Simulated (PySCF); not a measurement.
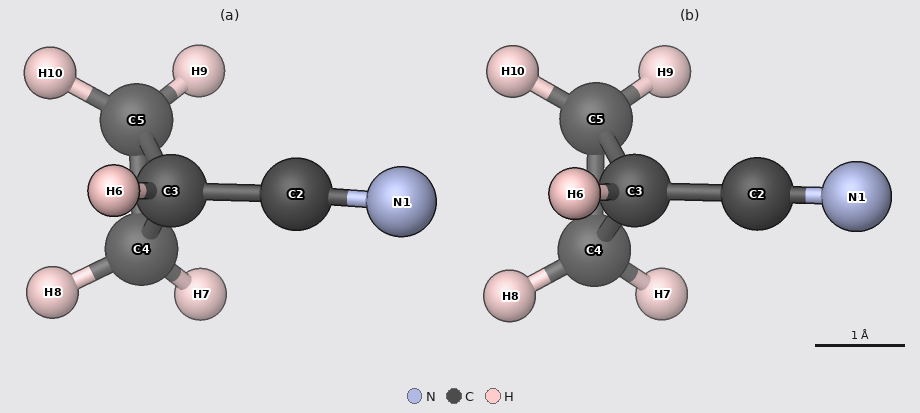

The structure of C4H5N before (left) and after (right) a relaxation, at one scale.

The picture is a ball-and-stick view, seen at a tilt.

The start comes from MMFF94s. Its atoms were then displaced at random by about 0.03 Å.

Computed with PBE0-D3(BJ)/def2-SVP geometry optimisation, gas phase (PySCF). 

> Summarise the run.

The largest move after the best rigid fit is that of C4, 0.10 Å. Largest moves by element: C 0.10 Å, N 0.09 Å, H 0.07 Å. Some distances before and after: C3–C4 1.382 → 1.512 Å, N1–C2 1.239 → 1.159 Å, C5–H9 1.032 → 1.092 Å, C3–C5 1.475 → 1.511 Å. Among the angles between lasting bonds that change: C3–C4–H7 126.6° → 117.1°, C4–C3–H6 122.6° → 117.3°, C5–C4–H8 113.7° → 118.9°. After 7 geometry steps the energy has fallen by 0.872 eV.

Time and hardware: the PBE0-D3(BJ)/def2-SVP geometry optimisation behind this (10 atoms in its input) took 15 s on one thread of AMD EPYC 9R45, with a peak memory of 0.39 GiB. The host was shared with other jobs.
